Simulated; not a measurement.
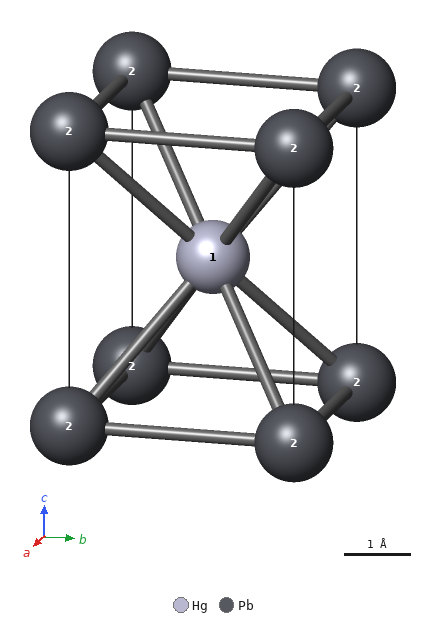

Figure 1. The input geometry (ball-and-stick view of the cell of the calculation, seen slightly off an axis; atoms are numbered from 1 in the order of the input).

**Single-point calculation of HgPb**

System: HgPb (P4/mmm, 2 atoms in the cell).
Method: DFT PBE, scalar-relativistic, plane waves, PAW, no spin polarisation.

The structure was made by swapping elements on the sites of another compound; it need not be a known phase. It belongs to a series of runs on one base structure; here: CuAu (L1_0) type (P4/mmm, No. 123). Figures and captions count atoms from 1; the log counts them from 0 in places.

The input
```yaml
crystal:
  lattice:
    - [3.5477253079, 0.0, 0.0]
    - [0.0, 3.5477253079, 0.0]
    - [0.0, 0.0, 4.6500542429]
  atoms:
    - { symbol: Hg, position: [0.5, 0.5, 0.5] }
    - { symbol: Pb, position: [0.0, 0.0, 0.0] }
basis:
  ecutwfc: 420
kpoints:
  mp_grid: { grid: [6, 6, 4] }
hamiltonian:
  xc: pbe
scf:
  occupations: { method: gaussian, width: 0.1 }
  lower_state_search: "off"
output:
  forces: true
  stress: true
  eigenvalues: true
```

Run as:
```bash
dft run input.yaml --threads 1 --pin off --max-ram 2560MiB --backend cpu --events-out ev --progress --plain --runs-dir out
```

Log
```
Engine: dft, x86_64-unknown-linux-gnu
Pseudopotentials: kind: paw
Pseudopotential: Hg, paw, valence charge 20, recommended cutoff 420 eV (normal), Hg.paw
Pseudopotential: Pb, paw, valence charge 14, recommended cutoff 420 eV (normal), Pb.paw
Functional definition: PBE
  parameter kappa = 0.804
  parameter beta = 0.06672455060314922
  exchange = pbe_x(kappa = kappa, mu = beta*pi^2/3)
  correlation = pbe_c(beta = beta)
Crystal: 2 atoms, lattice volume = 58.527 Å³
Basis set: ecut = 420 eV, 1155 PW (Γ), exchange–correlation on 48×48×64 points (8 copies of the dense FFT grid, shifted against one another)
Bands: 21, of which v1, the nominal top of the filled ones, is band 17 counted from 1 (16 counted from 0)
Symmetry: 16 space group operations
Space group: P4/mmm (ITA 123), of the structure as read, at distance tolerance 3.9e-5 Å
k-points: 30 of 144
Non-local potential: Hg, projectors of the file, l = 0: 3, l = 1: 2, l = 2: 2, l = 3: 1
Non-local potential: Pb, projectors of the file, l = 0: 2, l = 1: 2, l = 2: 2, l = 3: 2
PAW form: soft (Blöchl's): semilocal exchange-correlation on the pseudo side does not see the compensation charge
PAW one-centre angular grid: Hg, 590 points (default); XC on 64 Gauss nodes
PAW one-centre angular grid: Pb, 590 points (default); XC on 64 Gauss nodes
Initial density: superposition of atomic densities (neutral atoms: chi_scale 0, normalization atom), corrected by the library's trained network
Initial wavefunctions: pseudopotential atomic-orbital guess
Functional: x = pbe(κ = 0.804, μ = 0.2195149727645171), c = pbe(β = 0.06672455060314922)
SCF iter   1: F=—  HF=-25719.820316 eV  |F-HF|=—  |Δ(HF+E_count)|=         —  Δρ=1.25e-3  dr2=1.17e-3  ethr=1.77e-3  ⟨swp⟩=5.8  Hψ=2659  notcnv=0
preconditioner: auto → none  [insulator: Δε(μ)=0.242 eV  Ē_g=14.033 eV  σ=0.100 eV  W_gap=0.85  n_scr=14 (ndim 8)  ℏωp=24.7 eV  f_vac=0.000  D(μ)=0.44/eV (n_scr^D=0)  ε∞_Penn≈4.1]
SCF iter   2: F=—  HF=-25719.820891 eV  |F-HF|=—  |Δ(HF+E_count)|=   5.75e-4  Δρ=6.38e-4  dr2=1.48e-4  ethr=3.44e-6  ⟨swp⟩=2.3  Hψ=1254  notcnv=0
SCF iter   3: F=—  HF=-25719.820929 eV  |F-HF|=—  |Δ(HF+E_count)|=   3.75e-5  Δρ=1.65e-4  dr2=1.27e-5  ethr=4.35e-7  ⟨swp⟩=2.3  Hψ=812  notcnv=0
SCF iter   4: F=—  HF=-25719.820908 eV  |F-HF|=—  |Δ(HF+E_count)|=   2.10e-5  Δρ=6.38e-5  dr2=2.95e-6  ethr=3.73e-8  ⟨swp⟩=2.0  Hψ=1015  notcnv=0
iter 5 did not close the SCF: its close was put off for the readings that it lacked (scf_convergence_deferred on its scf_iter line)
SCF iter   5: F=-25719.820907 eV  HF=-25719.820907 eV  |F-HF|=1.61e-8  |Δ(HF+E_count)|=   7.60e-7  Δρ=1.13e-5  dr2=7.07e-8  ethr=8.68e-9  ⟨swp⟩=2.7  Hψ=1049  notcnv=0
SCF iter   6: F=-25719.820907 eV  HF=-25719.820907 eV  |F-HF|=1.35e-9  |Δ(HF+E_count)|=   7.27e-9  Δρ=3.17e-6  dr2=2.62e-9  ethr=2.08e-10  ⟨swp⟩=3.8  Hψ=2642  notcnv=0
SCF 1 converged in 6 iterations: F = -25719.820907 eV  dr2 = 2.62e-9
  greatest PAW one-centre occupation: 1.000 electrons in one spin orbital (limit 2), on the Hg atom at site 0 (counted from 0), in its partial waves of l = 0
```

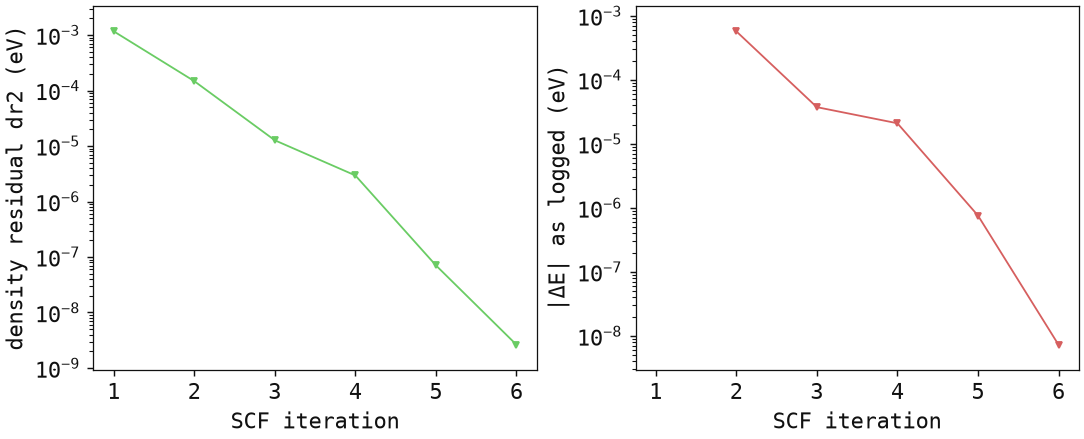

Figure 2. Convergence of the self-consistent field: density residual dr2 and size of the energy change against the SCF iteration. The residual falls at every step.

```
SCF converged after 6 iterations
Free energy (F): -25719.820907 eV
Harris-Foulkes:  -25719.820907 eV  (|F-HF|=1.35e-9)
Internal energy: -25719.818744 eV  (E = F + TS)
E sigma→0 (E₀):  -25719.819825 eV
Entropy (-TS):   -0.002163 eV (-1.081 meV/atom)
Fermi energy:    11.410508 eV
--- Per-component energies (eV) ---
  E_band       = -486.252381
  E_kinetic    = 891.514672
  E_local      = -3929.216267  (includes V_loc(G=0)·N_el)
  E_nonlocal   = 421.621189
  E_hartree    = 1650.429329
  E_xc         = -440.823383
  E_vxc        = -394.201287  (∫ρ·V_xc dr)
  E_paw        = -20350.060573  (= ΣΔE_a)
  E_vpaw       = -776.829323  (= ΣTr[D̂ρ^β])
  E_aug_tail   = 0.000933  (compensation charges beyond the density's cutoff)
  E_ewald      = -3963.284642
  E_smearing   = -0.002163  (= −TS)
  E_closure    = 0.000000  (closes the sum)
  Σ components = -25719.820907   (vs F -25719.820907, Δ=0.00e0)
--- Forces (eV/Å), atoms counted from 1 ---
  atom   1  Hg     0.00000000    -0.00000000     0.00000000
  atom   2  Pb     0.00000000     0.00000000     0.00000000
  max |Σ_I F_I| component: 6.33e-29 eV/Å
--- Stress (GPa, compression-positive) ---
       -1.603979       0.000000       0.000000
        0.000000      -1.603979       0.000000
        0.000000       0.000000      -0.668717
  P = ⅓ Tr σ = -1.2922 GPa (-12.922 kbar)
--- Band table (eV; the first three rows and the last of 30) ---
  k-point 0: bands = ["-103.3958", "-51.8419", "-51.8276", "-51.8276", "-5.8282", "-5.7454", "-5.6305", "-5.6305", "-5.5775", "0.8438", "4.3104", "4.4380", "4.8714", "4.8714", "5.0223", "8.8061", "9.9982", "14.3493", "14.3493", "18.2053", "19.3715"]
  k-point 1: bands = ["-103.3958", "-51.8419", "-51.8275", "-51.8275", "-5.8273", "-5.7365", "-5.6310", "-5.6310", "-5.5771", "1.1831", "4.3087", "4.4160", "4.8326", "4.8326", "5.0201", "6.3922", "13.1163", "14.9138", "14.9138", "18.4785", "19.3865"]
  k-point 2: bands = ["-103.3958", "-51.8419", "-51.8275", "-51.8275", "-5.8265", "-5.7276", "-5.6315", "-5.6315", "-5.5766", "1.6715", "4.2506", "4.3070", "4.7947", "4.7947", "5.0180", "5.1885", "15.8123", "15.8123", "16.4207", "16.5058", "18.4515"]
  k-point 29: bands = ["-103.3957", "-51.8413", "-51.8317", "-51.8317", "-5.7362", "-5.7061", "-5.7061", "-5.6015", "-5.4854", "4.2659", "4.3674", "4.3674", "4.7965", "4.9383", "5.2886", "10.1254", "10.9922", "10.9922", "12.8307", "12.8307", "12.9488"]
```

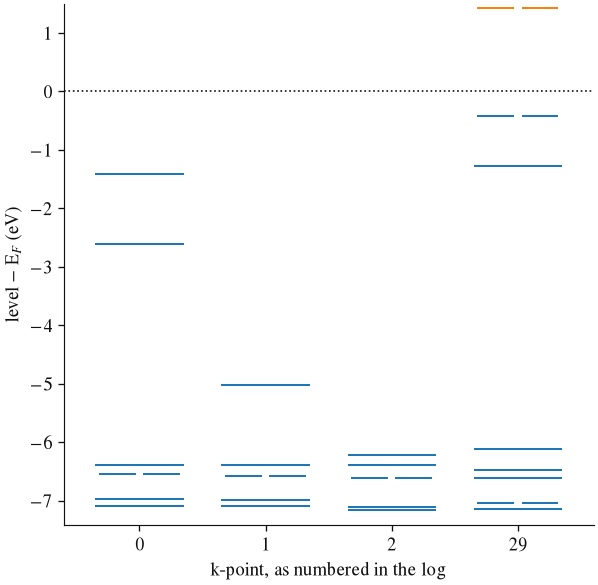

Figure 3. Kohn–Sham levels near the Fermi level (dotted) at the few k-points that the log prints; levels within 0.02 eV of each other stand side by side. The system is metallic on the full mesh.

Summary

```tsv
quantity	value
outcome	converged
space group (tolerance 0.01 Å)	P4/mmm (123)
electrons treated	34
free energy	−25719.8209 eV
Fermi energy	11.411 eV
gap on the k-point mesh	none (metallic)
pressure	−1.29 GPa
largest force (length of the vector)	under 0.001 eV/Å
hardware	1 thread of Intel Xeon (Granite Rapids), 176 GiB of memory available, shared host
wall time	2.1 s
peak memory	0.35 GiB
```

Remarks

Spin–orbit coupling is left out, which matters for Hg and Pb.
